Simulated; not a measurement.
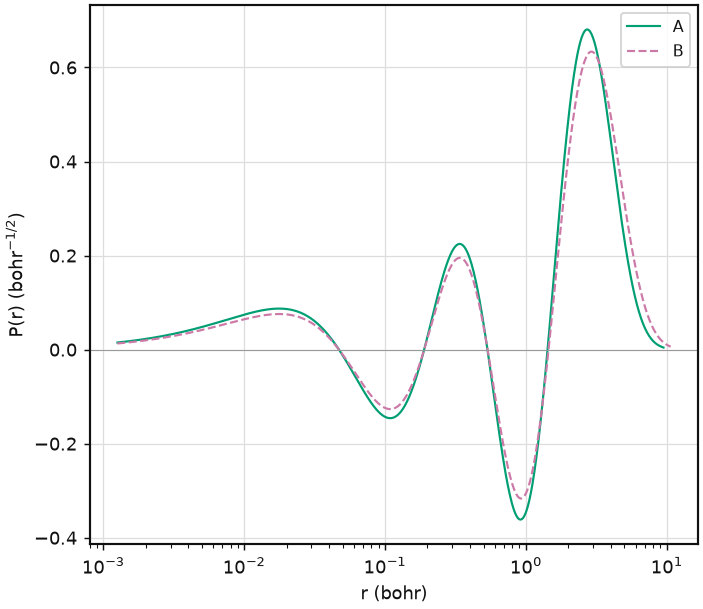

Two charge states of zirconium were computed: Zr²⁺ in [Kr] 5s2; Zr⁺ in [Kr] 4d1 5s2 (high spin). Computed with the in-house radial solver: scalar-relativistic Kohn-Sham, BLYP, spin-polarised, spherical densities, finite nucleus.

The plot shows P(r) = r R(r) of the 5s down orbital in both runs (large components where relativistic).

Which curve belongs to which run?

A is Zr²⁺ in [Kr] 5s2 (⟨r⟩ = 3.00 bohr, eigenvalue −18.8 eV); B is Zr⁺ in [Kr] 4d1 5s2 (high spin) (⟨r⟩ = 3.32 bohr, eigenvalue −10.8 eV). Fewer electrons screen less, so the orbital shrinks.

Time and hardware: of two timed runs behind this, the shorter took 0.21 s of wall time and the longer 0.23 s, on one thread (processor not recorded).
